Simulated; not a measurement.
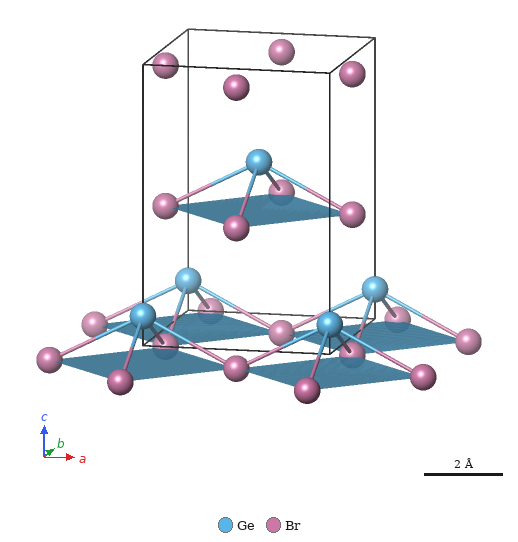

*The structure as given in the input (polyhedral view of the cell 2 times as large as that of the calculation, set on its symmetry axes, seen slightly off an axis; polyhedra are completed across the faces of the cell). An atom can appear more than once, as a periodic image.*

**GeBr2: single-point calculation**

System: GeBr2 (3 atoms in the cell).
Method: DFT PBE, scalar-relativistic, plane waves, PAW, no spin polarisation.

The structure was made by a generator, so it may or may not be a known phase.

The input:
```yaml
crystal:
  lattice:
    - [-2.4877065438, 2.4877065438, 3.7044848718]
    - [2.4877065438, -2.4877065438, 3.7044848718]
    - [2.4877065438, 2.4877065438, -3.7044848718]
  atoms:
    - { symbol: Ge, position: [0.1051944688, 0.1051944688, 0.0] }
    - { symbol: Br, position: [0.4335373355, 0.9335373355, 0.5] }
    - { symbol: Br, position: [0.9335373355, 0.4335373355, 0.5] }
basis:
  ecutwfc: 420
kpoints:
  mp_grid: { grid: [8, 8, 8] }
hamiltonian:
  xc: pbe
scf:
  occupations: { method: gaussian, width: 0.02 }
output:
  forces: false
  stress: false
  eigenvalues: true
  eigenstates:
    kpoints:
      - [0.0, 0.0, 0.5]
      - [-0.007918616, 0.007918616, 0.507918616]
      - [0.007918616, -0.007918616, 0.492081384]
      - [0.007918616, -0.007918616, 0.507918616]
      - [-0.007918616, 0.007918616, 0.492081384]
      - [0.011791742, 0.011791742, 0.488208258]
      - [-0.011791742, -0.011791742, 0.511791742]
      - [0.0, 0.0, 0.511198614]
      - [0.0, 0.0, 0.488801386]
      - [0.002738713, 0.013937327, 0.497261287]
      - [-0.002738713, -0.013937327, 0.502738713]
      - [0.013937327, 0.002738713, 0.497261287]
      - [-0.013937327, -0.002738713, 0.502738713]
      - [0.006807965, 0.006807965, 0.502335665]
      - [-0.006807965, -0.006807965, 0.497664335]
      - [0.0, 0.0, 0.0]
      - [-0.007918616, 0.007918616, 0.007918616]
      - [0.007918616, -0.007918616, -0.007918616]
      - [0.007918616, -0.007918616, 0.007918616]
      - [-0.007918616, 0.007918616, -0.007918616]
      - [0.011791742, 0.011791742, -0.011791742]
      - [-0.011791742, -0.011791742, 0.011791742]
      - [0.0, 0.0, 0.011198614]
      - [0.0, 0.0, -0.011198614]
      - [0.002738713, 0.013937327, -0.002738713]
      - [-0.002738713, -0.013937327, 0.002738713]
      - [0.013937327, 0.002738713, -0.002738713]
      - [-0.013937327, -0.002738713, 0.002738713]
      - [0.006807965, 0.006807965, 0.002335665]
      - [-0.006807965, -0.006807965, -0.002335665]
    e_range: [-2.872536, 2.872536]
checkpoint:
  read: start.run
  write: ck
  compress: false
  write_wavefunctions: false
  write_every: 100000
```

Machine: 1 thread of Intel Xeon @ 2.50GHz (Skylake/Cascade Lake), 189 GiB of memory available, shared host.

Command:
```bash
dft run input.yaml --threads 1 --pin off --max-ram 2560MiB --backend cpu --events-out ev --progress --plain --runs-dir out
```

Output:
```
Warning: checkpoint.read: basis.xc_grid differs: saved 2, current 1 (points along each axis for each point of the dense box; where the key is left out runs that use forces, runs that use the stress, dielectric runs by a finite field, finite-displacement phonons, runs of phonons.displacement_patterns under a GGA or a meta-GGA, phonons by method: dfpt, dielectric runs by the response, runs on support functions, runs on PAW files under a meta-GGA or a hybrid on one, runs at kind: all_electron or under a hybrid on a GGA, runs under a text's formulas of a gradient, and runs on PAW files that evaluate rPW86 or Becke's exchange or LYP's correlation can take a finer level, which can go by the root key accuracy; a number is taken as typed: the saved number, typed, holds this deck to the state's level, where the deck is accepted there); the SCF iterates at this deck's level from the saved density; a trajectory continued from that state goes on on another energy surface; basis.xc_grid: 2, typed and accepted, keeps it on the saved one
Engine: dft, x86_64-unknown-linux-gnu
Pseudopotentials: kind: paw
Pseudopotential: Ge, paw, valence charge 14, recommended cutoff 420 eV (normal), Ge.paw
Pseudopotential: Br, paw, valence charge 7, recommended cutoff 420 eV (normal), Br.paw
Functional definition: PBE
  parameter kappa = 0.804
  parameter beta = 0.06672455060314922
  exchange = pbe_x(kappa = kappa, mu = beta*pi^2/3)
  correlation = pbe_c(beta = beta)
Crystal: 3 atoms, lattice volume = 91.704 Å³
Basis set: ecut = 420 eV, 1841 PW (Γ)
Bands: 18, of which v1, the nominal top of the filled ones, is band 14 counted from 1 (13 counted from 0)
Symmetry: 8 space group operations
Space group: I4mm (ITA 107), of the structure as read, at distance tolerance 4.5e-5 Å
k-points: 59 of 512 (time reversal used)
Non-local potential: Ge, projectors of the file, l = 0: 2, l = 1: 2, l = 2: 3, l = 3: 1
Non-local potential: Br, projectors of the file, l = 0: 2, l = 1: 2, l = 2: 2
PAW form: soft (Blöchl's): semilocal exchange-correlation on the pseudo side does not see the compensation charge
PAW one-centre angular grid: Ge, 590 points (default); XC on 64 Gauss nodes
PAW one-centre angular grid: Br, 110 points (default); XC on 64 Gauss nodes
Initial density: read from a saved state, or passed on in memory by an earlier SCF of this step, an earlier step, the calling program or the single point that the run made first
Initial wavefunctions: pseudopotential atomic-orbital guess
Functional: x = pbe(κ = 0.804, μ = 0.2195149727645171), c = pbe(β = 0.06672455060314922)
iter 1 solved again at ethr=2.33e-6 eV; its pass at ethr=3.10e-3 eV (dr2=6.52e-4 eV) is discarded
SCF iter   1: F=—  HF=-9862.524498 eV  |F-HF|=—  |Δ(HF+E_count)|=         —  Δρ=1.10e-5  dr2=8.19e-8  ethr=2.33e-6  ⟨swp⟩=3.0  Hψ=8348  notcnv=0
eigensolver tolerance schedule: the retry pair's looser diagonalisation over-reported the residual by 7957.44 of it (diagonalisation noise at an unbounded share of the residual, at the tolerance the schedule requests for it); recorded, not acted on — ethr = c·dr2/N_el stays at c = 1.0e-1
preconditioner: auto → none  [insulator: Δε(μ)=1.373 eV  Ē_g=9.459 eV  σ=0.020 eV  W_gap=1.00  n_scr=14 (ndim 8)  ℏωp=16.5 eV  f_vac=0.088  D(μ)=0.00/eV (n_scr^D=0)  ε∞_Penn≈4.0]
SCF iter   2: F=—  HF=-9862.524501 eV  |F-HF|=—  |Δ(HF+E_count)|=   3.04e-6  Δρ=5.61e-6  dr2=1.59e-8  ethr=2.92e-10  ⟨swp⟩=6.1  Hψ=4695  notcnv=0
SCF iter   3: F=-9862.524501 eV  HF=-9862.524501 eV  |F-HF|=1.13e-8  |Δ(HF+E_count)|=   3.34e-9  Δρ=2.90e-6  dr2=3.15e-9  ethr=5.68e-11  ⟨swp⟩=1.0  Hψ=3114  notcnv=0
SCF 1 converged in 3 iterations: F = -9862.524501 eV  dr2 = 3.15e-9
  greatest PAW one-centre occupation: 0.998 electrons in one spin orbital (limit 2), on the Ge atom at site 0 (counted from 0), in its partial waves of l = 2
NSCF: frozen V_eff on 30 k-points
SCF converged after 3 iterations
Free energy (F): -9862.524501 eV
Harris-Foulkes:  -9862.524501 eV  (|F-HF|=1.13e-8)
Internal energy: -9862.524501 eV  (E = F + TS)
E sigma→0 (E₀):  -9862.524501 eV
Fermi energy:    4.057525 eV
--- Per-component energies (eV) ---
  E_band       = -246.762214
  E_kinetic    = 372.724095
  E_local      = -3264.907702  (includes V_loc(G=0)·N_el)
  E_nonlocal   = 552.357414
  E_hartree    = 1342.014849
  E_xc         = -602.143169
  E_vxc        = -268.198942  (∫ρ·V_xc dr)
  E_paw        = -6506.024302  (= ΣΔE_a)
  E_vpaw       = -322.766037  (= ΣTr[D̂ρ^β])
  E_aug_tail   = 0.000301  (compensation charges beyond the density's cutoff)
  E_ewald      = -1756.545987
  E_smearing   = -0.000000  (= −TS)
  E_closure    = 0.000000  (closes the sum)
  Σ components = -9862.524501   (vs F -9862.524501, Δ=0.00e0)
--- Band table (eV; the first three rows and the last of 59) ---
  k-point 0: bands = ["-21.3532", "-21.3484", "-21.3484", "-21.3312", "-21.3279", "-11.2301", "-9.9775", "-2.7890", "0.0076", "0.0076", "1.0807", "2.0867", "2.3243", "2.3243", "4.7437", "6.0763", "6.0763", "9.9787"]
  k-point 1: bands = ["-21.3532", "-21.3485", "-21.3484", "-21.3310", "-21.3279", "-11.1539", "-10.0385", "-3.1227", "0.1482", "0.2328", "0.9607", "1.8471", "2.3707", "2.4548", "4.9022", "6.0441", "6.3703", "10.5413"]
  k-point 2: bands = ["-21.3531", "-21.3488", "-21.3484", "-21.3304", "-21.3279", "-10.9561", "-10.1790", "-3.8192", "0.2465", "0.3001", "1.3127", "1.5622", "2.3702", "2.7450", "5.1625", "6.4144", "6.9692", "11.1420"]
  k-point 58: bands = ["-21.3533", "-21.3480", "-21.3480", "-21.3317", "-21.3278", "-10.8705", "-10.1972", "-3.9272", "-0.5988", "-0.5988", "1.3655", "2.7433", "2.7433", "2.9034", "5.3370", "7.7901", "7.7901", "10.0939"]
```

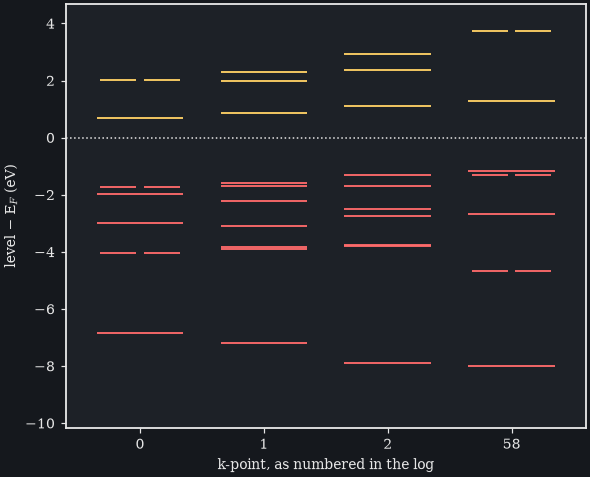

*Kohn–Sham levels near the Fermi level (dotted) at the few k-points that the log prints; levels within 0.02 eV of each other stand side by side.*

Among these points the highest filled and lowest empty levels are 1.84 eV apart; the gap on the full mesh, 1.37 eV, has an edge at a point that isn't printed.

Summary:

| quantity | value |
| --- | --- |
| outcome | converged |
| space group (tolerance 0.01 Å) | I4mm (107) |
| electrons treated | 28 |
| free energy | −9862.5245 eV |
| Fermi energy | 4.058 eV |
| gap on the k-point mesh | 1.37 eV |
| wall time | 26 s |
| peak memory | 0.41 GiB |
